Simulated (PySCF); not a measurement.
**Run report: C₅H₁₁BO₂, NMR shielding calculation**

The run: NMR shielding calculation of C₅H₁₁BO₂. Method and program: GIAO B97-D/cc-pVDZ NMR shielding, non-relativistic, gas phase (PySCF 2.14.0).

The geometry comes from this level: GFN2-xTB. Figures and captions count atoms from 1; the log counts them from 0 in places.

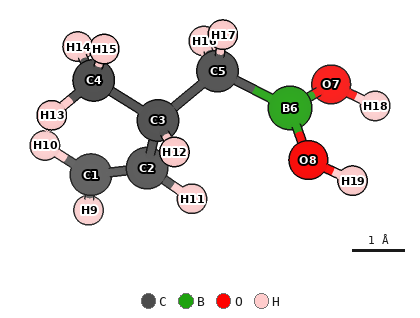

*The structure (ball-and-stick view, seen at a tilt; atoms are numbered from 1 in the order of the input).*

Bond lengths as drawn: B–C 1.60 Å, B–O 1.36 Å, C–C 1.32 to 1.54 Å, C–H 1.08 to 1.10 Å and H–O 0.96 Å.

Input
```
{"job": {"xc": "B97-D", "basis": "cc-pVDZ", "scf": {"damp": 0.3}, "kind": "nmr", "pop": false}, "charge": 0, "multiplicity": 1}
C     -2.231697    -0.863308     0.804509
C     -0.943264    -0.577517     0.801194
C     -0.289443     0.664074     0.269548
C     -1.281078     1.717258    -0.214094
C      0.680861     0.269612    -0.861133
B      1.888698    -0.667197    -0.397811
O      2.268357    -1.673053    -1.223289
O      2.505330    -0.405286     0.781733
H     -2.599738    -1.794271     1.203154
H     -2.979169    -0.192345     0.418446
H     -0.236630    -1.294987     1.200238
H      0.311643     1.090270     1.081629
H     -1.965741     1.994332     0.584349
H     -1.856516     1.341382    -1.056876
H     -0.749432     2.610444    -0.534748
H      0.117883    -0.211511    -1.661595
H      1.100871     1.186597    -1.280972
H      3.009495    -2.216164    -0.950009
H      3.239767    -0.969081     1.028265
```

The first line tells a small driver script what to run in PySCF; the rest is the geometry in Å.

Machine: 1 CPU thread, shared host.

Launch command:
```bash
OMP_NUM_THREADS=1 python <driver script> task.json out
```

What the program printed
```
damping 0.30 in the first 6 cycles
final grid: 148760 points
cycle   1  E = -372.0148527827  dE =  8.557e-01  |g| = 1.137e+00  |ddm| = 8.766e+00
cycle   2  E = -372.1069741720  dE = -9.212e-02  |g| = 9.629e-01  |ddm| = 3.045e+00
cycle   3  E = -372.1518943511  dE = -4.492e-02  |g| = 8.515e-01  |ddm| = 2.377e+00
cycle   4  E = -372.1727244026  dE = -2.083e-02  |g| = 7.830e-01  |ddm| = 2.085e+00
cycle   5  E = -372.1902422327  dE = -1.752e-02  |g| = 7.295e-01  |ddm| = 1.892e+00
cycle   6  E = -371.9505524806  dE =  2.397e-01  |g| = 1.319e+00  |ddm| = 2.550e+00
cycle   7  E = -371.3801521443  dE =  5.704e-01  |g| = 2.182e+00  |ddm| = 4.474e+00
cycle   8  E = -372.2780981093  dE = -8.979e-01  |g| = 2.012e-01  |ddm| = 2.878e+00
cycle   9  E = -372.2809477639  dE = -2.850e-03  |g| = 1.680e-01  |ddm| = 4.883e-01
cycle  10  E = -372.2888035962  dE = -7.856e-03  |g| = 1.779e-02  |ddm| = 2.381e-01
cycle  11  E = -372.2888786507  dE = -7.505e-05  |g| = 5.008e-03  |ddm| = 3.728e-02
cycle  12  E = -372.2888838217  dE = -5.171e-06  |g| = 1.893e-03  |ddm| = 9.862e-03
cycle  13  E = -372.2888846863  dE = -8.646e-07  |g| = 4.240e-04  |ddm| = 3.748e-03
cycle  14  E = -372.2888847167  dE = -3.045e-08  |g| = 2.041e-04  |ddm| = 7.776e-04
cycle  15  E = -372.2888847246  dE = -7.899e-09  |g| = 5.186e-05  |ddm| = 3.117e-04
cycle  16  E = -372.2888847252  dE = -5.821e-10  |g| = 1.536e-05  |ddm| = 9.791e-05
converged SCF energy = -372.2888847252

GIAO shielding tensors (ppm)
atom      isotropic    diamagn.    paramagn.     s11        s22        s33       span
  0 C       92.021     255.351    -163.330     -0.009     96.717    179.357    179.366
  1 C       54.785     254.592    -199.806    -51.077     57.482    157.951    209.029
  2 C      154.506     248.296     -93.789    147.065    157.369    159.085     12.020
  3 C      172.092     247.675     -75.584    159.179    166.888    190.208     31.030
  4 C      166.582     247.482     -80.899    152.245    158.642    188.860     36.615
  5 B       86.689     211.039    -124.350     70.590     85.018    104.458     33.868
  6 O      225.961     372.555    -146.594    146.660    260.941    270.283    123.623
  7 O      232.506     376.342    -143.836    151.894    267.919    277.707    125.813
  8 H       26.984      30.545      -3.561     24.679     25.921     30.354      5.675
  9 H       26.950      33.827      -6.877     23.946     25.387     31.516      7.570
 10 H       25.578      35.391      -9.813     22.477     23.987     30.271      7.794
 11 H       29.165      33.612      -4.447     25.129     29.061     33.304      8.175
 12 H       30.591      30.620      -0.029     26.709     28.266     36.798     10.089
 13 H       30.951      32.977      -2.026     28.585     28.921     35.347      6.761
 14 H       30.889      30.728       0.161     27.215     29.404     36.047      8.832
 15 H       31.364      34.245      -2.881     27.790     31.493     34.809      7.019
 16 H       30.843      31.783      -0.940     26.595     30.558     35.376      8.781
 17 H       29.049      29.555      -0.505     23.994     24.397     38.758     14.764
 18 H       29.212      30.665      -1.454     24.011     24.797     38.827     14.816
```

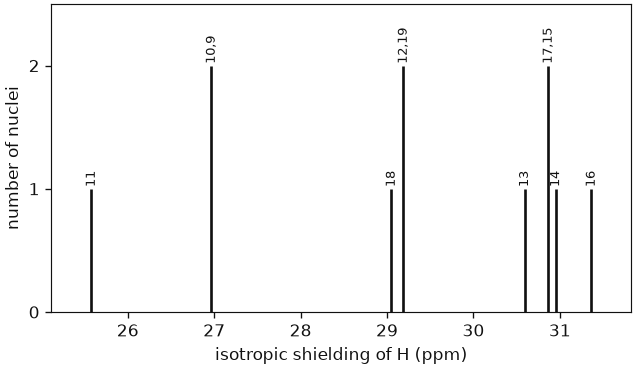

*Isotropic shieldings of the hydrogen nuclei in this fixed geometry, labelled by atom number; shielding grows to the right, so chemical shift grows to the left.*

The least shielded is H11 (25.6 ppm), the most shielded H16 (31.4 ppm).

Results in brief

```tsv
quantity	value
outcome	converged
total energy	−372.288885 hartree
HOMO	−5.80 eV
LUMO	−0.01 eV
dipole moment	2.86 D
isotropic shielding, C	54.8 to 172.1 ppm
isotropic shielding, B	86.7 ppm
isotropic shielding, O	226.0 to 232.5 ppm
isotropic shielding, H	25.6 to 31.4 ppm
wall time	46 s
peak memory	0.67 GiB
```

Hardware: one thread of Arm Neoverse V1. The machine was shared with other jobs.
